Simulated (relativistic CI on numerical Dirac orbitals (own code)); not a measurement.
# Relativistic CI calculation, with input and output: Ru²⁺

- system: Ru²⁺.
- method: Dirac-Coulomb-Breit CI, KLI orbitals optimised for each configuration, model QED (radiative potential, 1s self-energy scaled to tabulated hydrogen-like ionisation energies), valence Slater integrals scaled by 0.8, one configuration in a parametric crystal field (relativistic CI on numerical Dirac orbitals, in-house)

### Input file
```
atom Ru  Z=44  charge=2  electrons=42
nucleus A=102  rms_radius_fm=4.4809
hamiltonian dirac-coulomb  breit=on  qed=on  c_scale=1
orbitals kli  potential=per-configuration
slater_scale 0.8
correlation none
mixing on
configurations
  [Kr] 4d6
end
crystal_field Td 10Dq=-4600
```

Hardware: 1 CPU thread, shared host.

The program writes its results to a structured record and prints no log; tables and figures of this report are taken from that record.

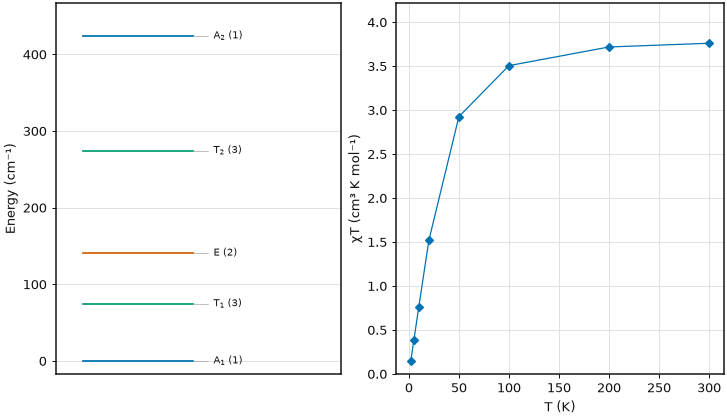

**Figure 1.** Ru²⁺ (4d⁶) in a field of Td symmetry with 10Dq = −4,600 cm⁻¹. Labels give the double-group representation and, in brackets, the degeneracy; the lowest 5 of 91 levels are drawn. One open-shell configuration in a parametric field without covalency; powder susceptibility by Van Vleck's formula. The ground level is A₁, a singlet, with total spin S = 1.99 (from expectation values). The next level lies at 75 cm⁻¹ (T₁). The field lowers the ground state by 2,070 cm⁻¹ against the free ion. χT is 0.153 cm³ K mol⁻¹ at 2 K, 2.93 at 50 K and 3.76 at 300 K, an effective moment of 5.49 μB at room temperature.

### Results in brief

- outcome: converged
- levels computed: 91

### Notes

Limits: the configuration is the one typed, which at low charge need not be the free ion's ground configuration.
